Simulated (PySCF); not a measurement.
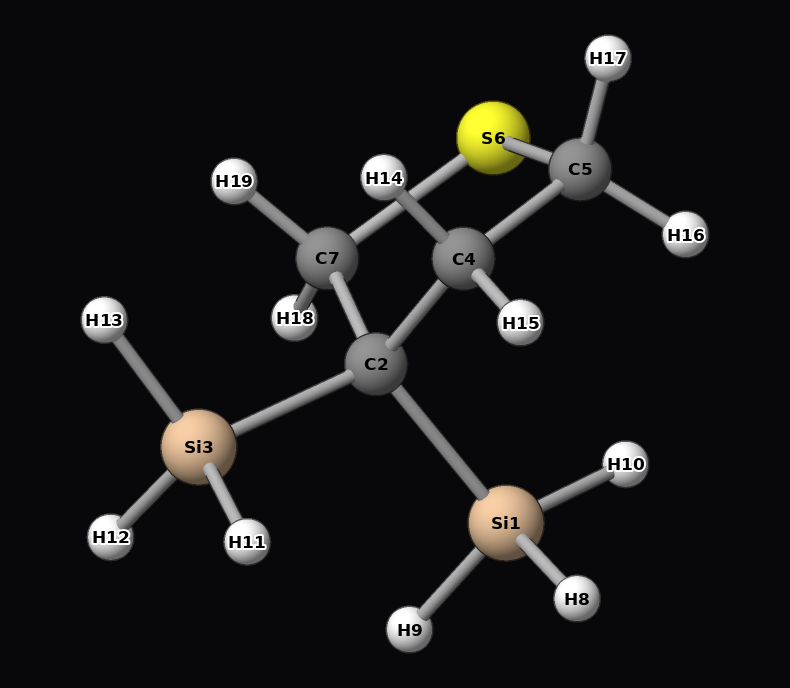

The questions are on Mulliken charges. The geometry was computed by an optimisation with GFN2-xTB. No frequency run is at hand to confirm it as a minimum. Method: PBE0/pcSseg-1, gas phase (PySCF 2.14.0).

Which atom carries the highest charge (most positive or least negative)?

Si3 (0.53 e).

And the lowest?

C2 (−0.90 e).

Give the Mulliken charges atom by atom.

```json
{"atom": "Si1", "value (e)": "0.51"}
{"atom": "C2", "value (e)": "−0.90"}
{"atom": "Si3", "value (e)": "0.53"}
{"atom": "C4", "value (e)": "−0.14"}
{"atom": "C5", "value (e)": "−0.29"}
{"atom": "S6", "value (e)": "−0.02"}
{"atom": "C7", "value (e)": "−0.22"}
{"atom": "H8", "value (e)": "−0.07"}
{"atom": "H9", "value (e)": "−0.07"}
{"atom": "H10", "value (e)": "−0.03"}
{"atom": "H11", "value (e)": "−0.07"}
{"atom": "H12", "value (e)": "−0.06"}
{"atom": "H13", "value (e)": "−0.07"}
{"atom": "H14", "value (e)": "0.13"}
{"atom": "H15", "value (e)": "0.14"}
{"atom": "H16", "value (e)": "0.16"}
{"atom": "H17", "value (e)": "0.16"}
{"atom": "H18", "value (e)": "0.16"}
{"atom": "H19", "value (e)": "0.16"}
```

Mulliken values depend strongly on the basis set and can even reverse the polarity of a bond. The geometry is semi-empirical. Around Si such bond lengths and angles can be off by a tenth of an ångström or more and by several degrees, and values that hang on the shape move with them.

The PBE0/pcSseg-1 NMR shielding run behind this (19 atoms in its input) needed 71 s on one thread of Arm Neoverse N1, with a peak memory of 0.87 GiB. The host was shared with other jobs, which can slow a run.
